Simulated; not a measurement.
# GeHOF3: molecular dynamics (part 3 of 5)

Continued. System: GeHOF3. Method: RHF/def2-SVP. It belongs to a series of runs on one base structure; here: dynamics from the start.

Geometry of the input (Å):
```
Ge -0.0152  -0.0198  0.0270
O  -0.0271  -0.0741  1.7333
H  -0.8477  -0.1862  2.1912
F  1.5755  0.0136  -0.5156
F  -0.8066  1.3419  -0.5801
F  -0.7868  -1.3569  -0.6570
```

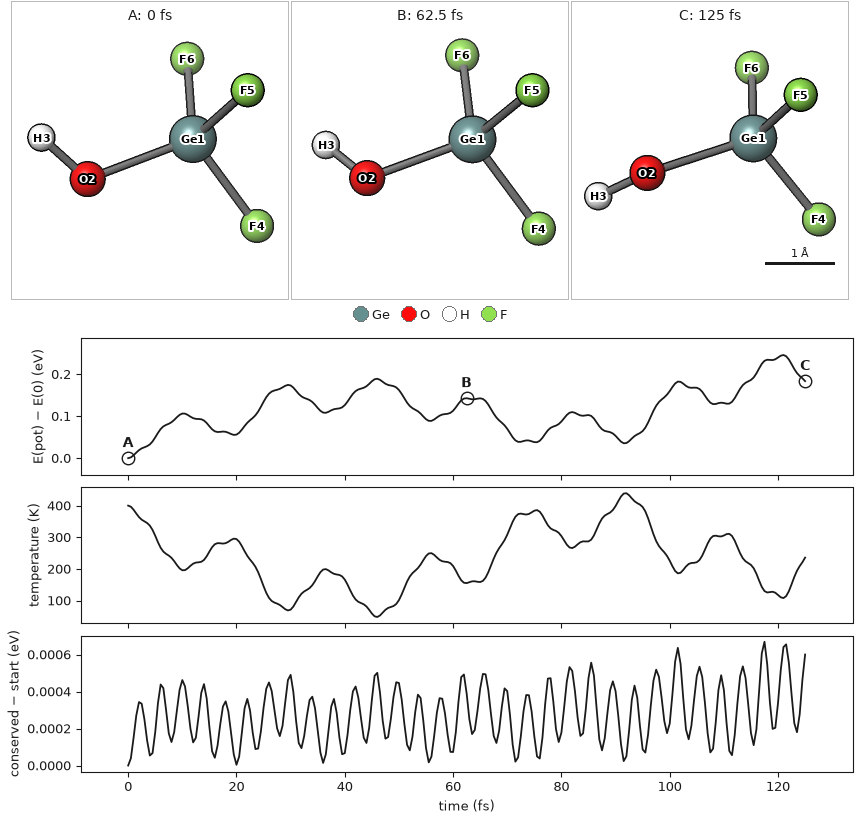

*Frames of the molecular dynamics (ball-and-stick, seen at a tilt) above the curves, on which the letters mark them.*

The trajectory kept here has 251 frames over 125 fs. The temperature starts at 400 K, ranges from 48 to 439 K and averages 273 K over the second half. The potential energy ends 0.184 eV above its first value. The conserved quantity stays within 0.00067 eV. After an unweighted best fit of the last frame on the first, the root-mean-square displacement is 0.34 Å, and H3 has moved furthest (0.55 Å).

```
Total energy: -66632.35182272 eV, -2448.6937644547 hartree
Atom 0 at    -0.029484    -0.012395     0.019958 Å, force    -0.057003    -0.566587     1.585821 eV/Å
Atom 1 at    -0.176687     0.061184     1.747397 Å, force    -0.235607     0.799104    -1.697956 eV/Å
Atom 2 at     0.053879    -0.576827     2.380965 Å, force     0.389722    -0.945146     0.435307 eV/Å
Atom 3 at     1.525260    -0.110544    -0.589733 Å, force     0.753927     0.458676     0.030154 eV/Å
Atom 4 at    -0.784618     1.400479    -0.451489 Å, force    -0.194800     0.207032    -0.491829 eV/Å
Atom 5 at    -0.625909    -1.412663    -0.706315 Å, force    -0.656238     0.046922     0.138503 eV/Å
Dipole moment:     0.040361    -0.222845     0.457276 e Å
```

Trajectory as extended XYZ (Å, eV, eV/Å), 113 of the 251 frames kept, from step=0 to step=250:
```
6
Properties=species:S:1:pos:R:3:forces:R:3 step=0 time_fs=0.0 energy=-66632.53533 temperature=400.0
Ge   -0.0152   -0.0198    0.0270   -0.0027  -0.0010   0.0032
O    -0.0271   -0.0741    1.7333    0.0071  -0.0023  -0.0094
H    -0.8477   -0.1862    2.1912   -0.0063   0.0014   0.0048
F     1.5755    0.0136   -0.5156    0.0002   0.0012   0.0009
F    -0.8066    1.3419   -0.5801    0.0007  -0.0016  -0.0005
F    -0.7868   -1.3569   -0.6570    0.0010   0.0023   0.0009
6
Properties=species:S:1:pos:R:3:forces:R:3 step=2 time_fs=1.0 energy=-66632.52847 temperature=387.0
Ge   -0.0153   -0.0192    0.0256   -0.1134  -0.0784   0.3173
O    -0.0259   -0.0797    1.7373   -0.5119  -0.0527   0.1782
H    -0.8418   -0.1997    2.2257    0.5744   0.0890  -0.4542
F     1.5748    0.0180   -0.5135    0.0570  -0.0109  -0.0196
F    -0.8036    1.3408   -0.5850   -0.0258   0.0459  -0.0077
F    -0.7903   -1.3570   -0.6538    0.0197   0.0071  -0.0139
6
Properties=species:S:1:pos:R:3:forces:R:3 step=4 time_fs=2.0 energy=-66632.51621 temperature=363.7
Ge   -0.0153   -0.0186    0.0241   -0.2137  -0.1565   0.6184
O    -0.0250   -0.0854    1.7415   -0.6970  -0.0610   0.1865
H    -0.8307   -0.2124    2.2560    0.8124   0.1356  -0.7274
F     1.5741    0.0225   -0.5113    0.1108  -0.0228  -0.0379
F    -0.8005    1.3396   -0.5899   -0.0514   0.0911  -0.0130
F    -0.7938   -1.3570   -0.6506    0.0390   0.0136  -0.0266
6
Properties=species:S:1:pos:R:3:forces:R:3 step=7 time_fs=3.5 energy=-66632.50676 temperature=345.0
Ge   -0.0155   -0.0178    0.0221   -0.3396  -0.2705   1.0372
O    -0.0244   -0.0940    1.7478   -0.1790   0.0582  -0.3464
H    -0.8004   -0.2291    2.2886    0.3552   0.0750  -0.5779
F     1.5733    0.0291   -0.5081    0.1802  -0.0406  -0.0580
F    -0.7961    1.3380   -0.5972   -0.0862   0.1508  -0.0145
F    -0.7990   -1.3571   -0.6459    0.0694   0.0270  -0.0405
6
Properties=species:S:1:pos:R:3:forces:R:3 step=9 time_fs=4.5 energy=-66632.49555 temperature=323.2
Ge   -0.0156   -0.0173    0.0209   -0.4068  -0.3414   1.2840
O    -0.0241   -0.0997    1.7518    0.5166   0.2123  -0.9864
H    -0.7753   -0.2393    2.3032   -0.3103  -0.0402  -0.1719
F     1.5728    0.0335   -0.5060    0.2174  -0.0523  -0.0671
F    -0.7931    1.3370   -0.6022   -0.1066   0.1841  -0.0114
F    -0.8025   -1.3571   -0.6427    0.0897   0.0375  -0.0472
6
Properties=species:S:1:pos:R:3:forces:R:3 step=11 time_fs=5.5 energy=-66632.47516 temperature=284.4
Ge   -0.0158   -0.0168    0.0199   -0.4611  -0.4056   1.4927
O    -0.0236   -0.1052    1.7552    1.1047   0.3610  -1.5665
H    -0.7530   -0.2499    2.3162   -0.8746  -0.1510   0.2094
F     1.5725    0.0379   -0.5039    0.2477  -0.0640  -0.0752
F    -0.7902    1.3361   -0.6071   -0.1252   0.2122  -0.0066
F    -0.8059   -1.3571   -0.6396    0.1085   0.0475  -0.0538
6
Properties=species:S:1:pos:R:3:forces:R:3 step=13 time_fs=6.5 energy=-66632.45968 temperature=254.6
Ge   -0.0161   -0.0164    0.0191   -0.5021  -0.4607   1.6536
O    -0.0224   -0.1106    1.7577    1.2127   0.4215  -1.7569
H    -0.7389   -0.2618    2.3309   -0.9641  -0.1759   0.2507
F     1.5722    0.0423   -0.5018    0.2716  -0.0756  -0.0841
F    -0.7874    1.3353   -0.6120   -0.1425   0.2352  -0.0011
F    -0.8092   -1.3571   -0.6365    0.1244   0.0556  -0.0621
6
Properties=species:S:1:pos:R:3:forces:R:3 step=16 time_fs=8.0 energy=-66632.44974 temperature=234.9
Ge   -0.0166   -0.0159    0.0183   -0.5360  -0.5218   1.7985
O    -0.0193   -0.1181    1.7595    0.5098   0.3141  -1.2465
H    -0.7332   -0.2825    2.3561   -0.2445  -0.0212  -0.3837
F     1.5721    0.0487   -0.4989    0.2938  -0.0929  -0.0988
F    -0.7833    1.3343   -0.6194   -0.1653   0.2588   0.0085
F    -0.8141   -1.3570   -0.6320    0.1422   0.0630  -0.0780
6
Properties=species:S:1:pos:R:3:forces:R:3 step=18 time_fs=9.0 energy=-66632.43780 temperature=212.2
Ge   -0.0170   -0.0156    0.0181   -0.5376  -0.5462   1.8366
O    -0.0168   -0.1229    1.7598   -0.0146   0.2122  -0.8054
H    -0.7336   -0.2969    2.3693    0.2817   0.1076  -0.8544
F     1.5723    0.0529   -0.4969    0.2963  -0.1045  -0.1064
F    -0.7807    1.3339   -0.6243   -0.1767   0.2649   0.0184
F    -0.8173   -1.3570   -0.6290    0.1509   0.0661  -0.0888
6
Properties=species:S:1:pos:R:3:forces:R:3 step=20 time_fs=10.0 energy=-66632.42904 temperature=195.7
Ge   -0.0175   -0.0155    0.0181   -0.5206  -0.5567   1.8348
O    -0.0143   -0.1275    1.7595   -0.2382   0.1736  -0.6090
H    -0.7314   -0.3102    2.3744    0.4977   0.1690  -1.0518
F     1.5725    0.0571   -0.4951    0.2867  -0.1165  -0.1095
F    -0.7782    1.3335   -0.6292   -0.1839   0.2618   0.0334
F    -0.8203   -1.3568   -0.6260    0.1582   0.0688  -0.0978
6
Properties=species:S:1:pos:R:3:forces:R:3 step=22 time_fs=11.0 energy=-66632.43231 temperature=201.9
Ge   -0.0181   -0.0154    0.0184   -0.4848  -0.5529   1.7962
O    -0.0120   -0.1321    1.7588   -0.0752   0.2329  -0.7489
H    -0.7247   -0.3220    2.3698    0.3174   0.1285  -0.8899
F     1.5730    0.0613   -0.4932    0.2646  -0.1288  -0.1073
F    -0.7758    1.3333   -0.6341   -0.1865   0.2489   0.0542
F    -0.8234   -1.3567   -0.6231    0.1645   0.0715  -0.1043
6
Properties=species:S:1:pos:R:3:forces:R:3 step=25 time_fs=12.5 energy=-66632.44173 temperature=220.0
Ge   -0.0191   -0.0154    0.0192   -0.3992  -0.5196   1.6642
O    -0.0084   -0.1386    1.7569    0.6835   0.4739  -1.3830
H    -0.7107   -0.3379    2.3484   -0.4837  -0.0937  -0.1680
F     1.5738    0.0673   -0.4906    0.2115  -0.1480  -0.0971
F    -0.7723    1.3332   -0.6414   -0.1829   0.2130   0.0946
F    -0.8277   -1.3564   -0.6189    0.1708   0.0744  -0.1107
6
Properties=species:S:1:pos:R:3:forces:R:3 step=27 time_fs=13.5 energy=-66632.44268 temperature=222.5
Ge   -0.0198   -0.0154    0.0200   -0.3248  -0.4785   1.5191
O    -0.0055   -0.1426    1.7547    1.0961   0.6194  -1.6782
H    -0.7059   -0.3492    2.3310   -0.9330  -0.2341   0.2390
F     1.5746    0.0713   -0.4889    0.1672  -0.1610  -0.0896
F    -0.7701    1.3333   -0.6462   -0.1771   0.1805   0.1247
F    -0.8305   -1.3561   -0.6161    0.1715   0.0736  -0.1151
6
Properties=species:S:1:pos:R:3:forces:R:3 step=29 time_fs=14.5 energy=-66632.45161 temperature=239.9
Ge   -0.0206   -0.0156    0.0211   -0.2402  -0.4225   1.3243
O    -0.0021   -0.1463    1.7514    1.0245   0.6224  -1.5218
H    -0.7098   -0.3627    2.3157   -0.9023  -0.2389   0.2478
F     1.5754    0.0752   -0.4873    0.1196  -0.1739  -0.0844
F    -0.7679    1.3335   -0.6510   -0.1700   0.1433   0.1551
F    -0.8332   -1.3558   -0.6134    0.1685   0.0696  -0.1211
6
Properties=species:S:1:pos:R:3:forces:R:3 step=31 time_fs=15.5 energy=-66632.46666 temperature=268.7
Ge   -0.0214   -0.0158    0.0223   -0.1478  -0.3529   1.0837
O     0.0020   -0.1496    1.7472    0.4639   0.4653  -0.9477
H    -0.7220   -0.3785    2.3025   -0.3862  -0.0905  -0.1112
F     1.5763    0.0790   -0.4857    0.0701  -0.1868  -0.0819
F    -0.7659    1.3337   -0.6556   -0.1621   0.1022   0.1857
F    -0.8359   -1.3555   -0.6108    0.1620   0.0626  -0.1287
6
Properties=species:S:1:pos:R:3:forces:R:3 step=33 time_fs=16.5 energy=-66632.47308 temperature=281.4
Ge   -0.0222   -0.0160    0.0236   -0.0484  -0.2718   0.8075
O     0.0063   -0.1526    1.7425   -0.2373   0.2480  -0.2762
H    -0.7378   -0.3950    2.2882    0.2666   0.1116  -0.5321
F     1.5772    0.0827   -0.4841    0.0189  -0.1996  -0.0805
F    -0.7640    1.3340   -0.6602   -0.1531   0.0576   0.2173
F    -0.8384   -1.3551   -0.6082    0.1534   0.0541  -0.1360
6
Properties=species:S:1:pos:R:3:forces:R:3 step=36 time_fs=18.0 energy=-66632.47253 temperature=281.3
Ge   -0.0234   -0.0165    0.0258    0.1137  -0.1334   0.3518
O     0.0125   -0.1569    1.7352   -0.8196   0.0548   0.3291
H    -0.7556   -0.4175    2.2566    0.7646   0.2710  -0.7310
F     1.5785    0.0880   -0.4819   -0.0612  -0.2188  -0.0764
F    -0.7612    1.3345   -0.6669   -0.1370  -0.0151   0.2693
F    -0.8421   -1.3545   -0.6044    0.1396   0.0416  -0.1427
6
Properties=species:S:1:pos:R:3:forces:R:3 step=38 time_fs=19.0 energy=-66632.47784 temperature=291.6
Ge   -0.0242   -0.0168    0.0274    0.2302  -0.0331   0.0331
O     0.0161   -0.1597    1.7305   -0.7009   0.0939   0.3577
H    -0.7591   -0.4295    2.2271    0.5803   0.2022  -0.4830
F     1.5794    0.0915   -0.4804   -0.1156  -0.2316  -0.0715
F    -0.7594    1.3348   -0.6712   -0.1251  -0.0660   0.3069
F    -0.8445   -1.3541   -0.6020    0.1310   0.0346  -0.1432
6
Properties=species:S:1:pos:R:3:forces:R:3 step=40 time_fs=20.0 energy=-66632.47923 temperature=294.3
Ge   -0.0250   -0.0171    0.0289    0.3509   0.0715  -0.2916
O     0.0192   -0.1624    1.7260   -0.2465   0.2550   0.1820
H    -0.7572   -0.4396    2.1931    0.0536   0.0057  -0.0284
F     1.5802    0.0948   -0.4790   -0.1680  -0.2442  -0.0662
F    -0.7577    1.3351   -0.6753   -0.1131  -0.1166   0.3452
F    -0.8468   -1.3537   -0.5997    0.1230   0.0286  -0.1409
6
Properties=species:S:1:pos:R:3:forces:R:3 step=42 time_fs=21.0 energy=-66632.46733 temperature=272.0
Ge   -0.0258   -0.0174    0.0305    0.4706   0.1778  -0.6183
O     0.0222   -0.1650    1.7216    0.2597   0.4424   0.0142
H    -0.7548   -0.4497    2.1588   -0.5278  -0.2221   0.4227
F     1.5810    0.0980   -0.4776   -0.2150  -0.2563  -0.0630
F    -0.7561    1.3353   -0.6792   -0.1024  -0.1645   0.3819
F    -0.8490   -1.3532   -0.5974    0.1150   0.0227  -0.1375
6
Properties=species:S:1:pos:R:3:forces:R:3 step=45 time_fs=22.5 energy=-66632.44497 temperature=229.5
Ge   -0.0267   -0.0178    0.0326    0.6332   0.3329  -1.0970
O     0.0270   -0.1683    1.7151    0.2631   0.4485   0.2525
H    -0.7611   -0.4691    2.1153   -0.6377  -0.2942   0.6160
F     1.5819    0.1025   -0.4756   -0.2691  -0.2727  -0.0665
F    -0.7537    1.3355   -0.6848   -0.0913  -0.2264   0.4290
F    -0.8523   -1.3525   -0.5941    0.1018   0.0119  -0.1339
6
Properties=species:S:1:pos:R:3:forces:R:3 step=47 time_fs=23.5 energy=-66632.43320 temperature=206.6
Ge   -0.0273   -0.0180    0.0338    0.7221   0.4269  -1.3907
O     0.0304   -0.1702    1.7109   -0.3516   0.2064   0.7288
H    -0.7728   -0.4855    2.0934   -0.0829  -0.0954   0.4164
F     1.5823    0.1054   -0.4742   -0.2925  -0.2823  -0.0745
F    -0.7521    1.3355   -0.6882   -0.0878  -0.2590   0.4538
F    -0.8544   -1.3521   -0.5920    0.0928   0.0034  -0.1338
6
Properties=species:S:1:pos:R:3:forces:R:3 step=49 time_fs=24.5 energy=-66632.41321 temperature=168.5
Ge   -0.0277   -0.0182    0.0349    0.7927   0.5084  -1.6466
O     0.0336   -0.1720    1.7071   -1.0585  -0.0878   1.2082
H    -0.7853   -0.5027    2.0755    0.5743   0.1593   0.1840
F     1.5826    0.1081   -0.4730   -0.3066  -0.2908  -0.0847
F    -0.7507    1.3354   -0.6914   -0.0868  -0.2841   0.4738
F    -0.8565   -1.3516   -0.5900    0.0850  -0.0049  -0.1347
6
Properties=species:S:1:pos:R:3:forces:R:3 step=51 time_fs=25.5 energy=-66632.39011 temperature=124.5
Ge   -0.0281   -0.0183    0.0357    0.8465   0.5745  -1.8520
O     0.0362   -0.1738    1.7041   -1.4913  -0.2834   1.5086
H    -0.7924   -0.5185    2.0595    0.9657   0.3206   0.0838
F     1.5827    0.1107   -0.4717   -0.3126  -0.2984  -0.0949
F    -0.7492    1.3351   -0.6944   -0.0880  -0.3014   0.4900
F    -0.8585   -1.3511   -0.5880    0.0797  -0.0119  -0.1355
6
Properties=species:S:1:pos:R:3:forces:R:3 step=54 time_fs=27.0 energy=-66632.37413 temperature=93.7
Ge   -0.0284   -0.0183    0.0365    0.8979   0.6406  -2.0475
O     0.0384   -0.1769    1.7012   -1.3164  -0.2327   1.5074
H    -0.7862   -0.5367    2.0372    0.7411   0.2303   0.2749
F     1.5826    0.1143   -0.4700   -0.3075  -0.3079  -0.1074
F    -0.7471    1.3343   -0.6984   -0.0934  -0.3121   0.5073
F    -0.8614   -1.3504   -0.5852    0.0782  -0.0181  -0.1347
6
Properties=species:S:1:pos:R:3:forces:R:3 step=56 time_fs=28.0 energy=-66632.37027 temperature=86.1
Ge   -0.0285   -0.0182    0.0367    0.9097   0.6594  -2.0959
O     0.0389   -0.1791    1.7005   -0.7395   0.0166   1.2664
H    -0.7729   -0.5459    2.0254    0.1422  -0.0353   0.5644
F     1.5824    0.1165   -0.4689   -0.2940  -0.3128  -0.1145
F    -0.7458    1.3337   -0.7008   -0.0998  -0.3081   0.5134
F    -0.8634   -1.3500   -0.5834    0.0814  -0.0198  -0.1337
6
Properties=species:S:1:pos:R:3:forces:R:3 step=58 time_fs=29.0 energy=-66632.36303 temperature=72.6
Ge   -0.0284   -0.0180    0.0366    0.8977   0.6549  -2.0767
O     0.0389   -0.1813    1.7005   -0.1221   0.3052   0.9842
H    -0.7582   -0.5555    2.0190   -0.4827  -0.3290   0.8357
F     1.5819    0.1185   -0.4678   -0.2709  -0.3163  -0.1226
F    -0.7445    1.3328   -0.7028   -0.1090  -0.2943   0.5134
F    -0.8653   -1.3495   -0.5817    0.0870  -0.0205  -0.1341
6
Properties=species:S:1:pos:R:3:forces:R:3 step=60 time_fs=30.0 energy=-66632.36209 temperature=71.3
Ge   -0.0282   -0.0177    0.0362    0.8581   0.6251  -1.9916
O     0.0388   -0.1834    1.7011    0.1195   0.4326   0.8409
H    -0.7479   -0.5681    2.0204   -0.7127  -0.4479   0.9155
F     1.5814    0.1204   -0.4668   -0.2371  -0.3182  -0.1334
F    -0.7433    1.3318   -0.7047   -0.1217  -0.2701   0.5063
F    -0.8671   -1.3491   -0.5800    0.0939  -0.0216  -0.1377
6
Properties=species:S:1:pos:R:3:forces:R:3 step=62 time_fs=31.0 energy=-66632.37474 temperature=95.5
Ge   -0.0279   -0.0174    0.0356    0.7915   0.5697  -1.8451
O     0.0388   -0.1852    1.7022   -0.1870   0.2892   0.9206
H    -0.7440   -0.5849    2.0304   -0.3756  -0.2813   0.7256
F     1.5807    0.1222   -0.4659   -0.1926  -0.3186  -0.1475
F    -0.7421    1.3307   -0.7062   -0.1380  -0.2356   0.4917
F    -0.8689   -1.3486   -0.5784    0.1017  -0.0234  -0.1453
6
Properties=species:S:1:pos:R:3:forces:R:3 step=65 time_fs=32.5 energy=-66632.39182 temperature=128.8
Ge   -0.0273   -0.0167    0.0342    0.6546   0.4434  -1.5239
O     0.0384   -0.1876    1.7049   -1.0430  -0.1681   1.2143
H    -0.7427   -0.6140    2.0573    0.5508   0.2342   0.1842
F     1.5795    0.1245   -0.4646   -0.1100  -0.3166  -0.1720
F    -0.7405    1.3288   -0.7082   -0.1681  -0.1672   0.4589
F    -0.8715   -1.3480   -0.5761    0.1158  -0.0256  -0.1615
6
Properties=species:S:1:pos:R:3:forces:R:3 step=67 time_fs=33.5 energy=-66632.39692 temperature=139.5
Ge   -0.0268   -0.0162    0.0330    0.5497   0.3358  -1.2524
O     0.0374   -0.1893    1.7077   -1.3352  -0.3464   1.2729
H    -0.7367   -0.6313    2.0783    0.8963   0.4629  -0.0936
F     1.5787    0.1258   -0.4639   -0.0487  -0.3141  -0.1874
F    -0.7395    1.3274   -0.7091   -0.1903  -0.1133   0.4329
F    -0.8732   -1.3476   -0.5747    0.1281  -0.0249  -0.1725
6
Properties=species:S:1:pos:R:3:forces:R:3 step=69 time_fs=34.5 energy=-66632.40808 temperature=161.4
Ge   -0.0262   -0.0156    0.0316    0.4405   0.2138  -0.9439
O     0.0357   -0.1912    1.7112   -1.2109  -0.2893   1.0993
H    -0.7223   -0.6445    2.0985    0.8258   0.4627  -0.1788
F     1.5778    0.1270   -0.4633    0.0145  -0.3108  -0.2001
F    -0.7386    1.3260   -0.7099   -0.2131  -0.0548   0.4057
F    -0.8748   -1.3472   -0.5734    0.1433  -0.0215  -0.1822
6
Properties=species:S:1:pos:R:3:forces:R:3 step=71 time_fs=35.5 energy=-66632.42263 temperature=189.7
Ge   -0.0255   -0.0150    0.0301    0.3289   0.0808  -0.6084
O     0.0332   -0.1933    1.7153   -0.7056   0.0134   0.6814
H    -0.7003   -0.6533    2.1172    0.3738   0.2219  -0.0510
F     1.5769    0.1280   -0.4628    0.0779  -0.3070  -0.2099
F    -0.7379    1.3245   -0.7104   -0.2360   0.0066   0.3784
F    -0.8763   -1.3469   -0.5721    0.1609  -0.0157  -0.1906
6
Properties=species:S:1:pos:R:3:forces:R:3 step=74 time_fs=37.0 energy=-66632.42487 temperature=195.2
Ge   -0.0244   -0.0141    0.0277    0.1579  -0.1319  -0.0831
O     0.0288   -0.1964    1.7222    0.2735   0.6711  -0.1601
H    -0.6624   -0.6639    2.1452   -0.5232  -0.3352   0.3312
F     1.5756    0.1292   -0.4622    0.1722  -0.3002  -0.2223
F    -0.7369    1.3223   -0.7109   -0.2700   0.1013   0.3371
F    -0.8785   -1.3463   -0.5705    0.1896  -0.0051  -0.2027
```

Cost: the run behind this (6 atoms in its input) took 2.7 min of wall time on 2 threads of Intel Xeon 6975P-C (Granite Rapids), with a peak memory of 0.21 GiB. Command: `dft run input.yaml --threads 2 --pin off --max-ram 3072MiB --backend cpu --events-out ev --progress --plain --runs-dir out`. The host was shared with other jobs. The program was a development build.
